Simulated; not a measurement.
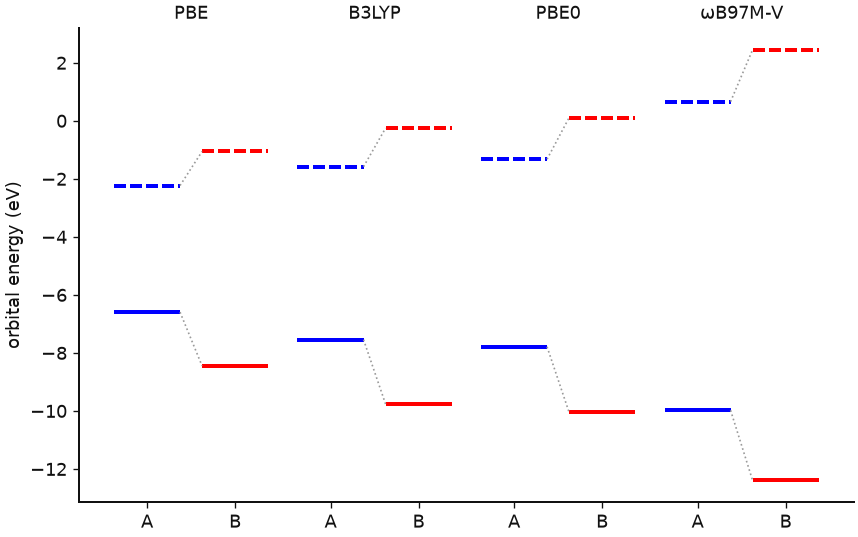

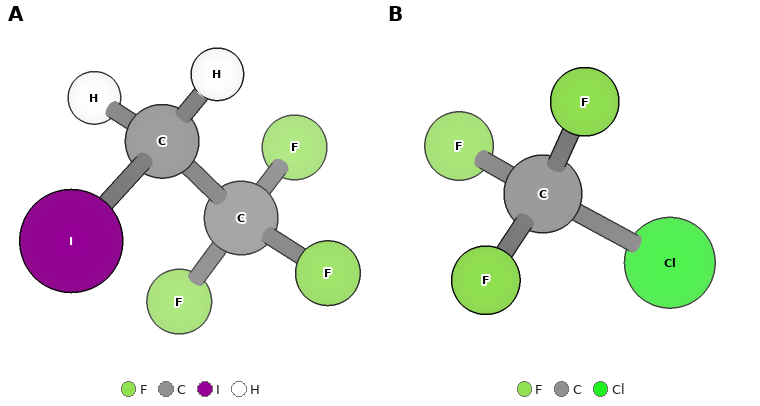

One change: A, C₂H₂F₃I (SMILES FC(F)(F)CI), becomes B, CClF₃ (SMILES FC(F)(F)Cl). CH₂I (bound through C) on C is replaced by Cl. HOMO (solid) and LUMO (dashed) computed in def2-TZVPP at PBE0-D4/def2-TZVP geometries, both minima by their frequencies, gas phase. Empty levels above zero depend strongly on the basis.

Q: What does the change do to HOMO and LUMO?

A: PBE: the HOMO falls by 1.85 eV, the LUMO rises by 1.17 eV, and the separation goes from 4.36 to 7.39 eV. B3LYP: the HOMO falls by 2.22 eV, the LUMO rises by 1.33 eV, and the separation goes from 5.96 to 9.51 eV. PBE0: the HOMO falls by 2.26 eV, the LUMO rises by 1.43 eV, and the separation goes from 6.47 to 10.15 eV. ωB97M-V: the HOMO falls by 2.42 eV, the LUMO rises by 1.79 eV, and the separation goes from 10.64 to 14.84 eV.

Q: Do the functionals agree on the effect?

A: They agree on the direction for both levels; the HOMO shift lies between −2.42 and −1.85 eV and the LUMO shift between 1.17 and 1.79 eV, while the separations themselves differ by up to 7.5 eV between functionals.

Caveats: core potentials past krypton; spin-orbit coupling is left out, and with I it can shift these values.
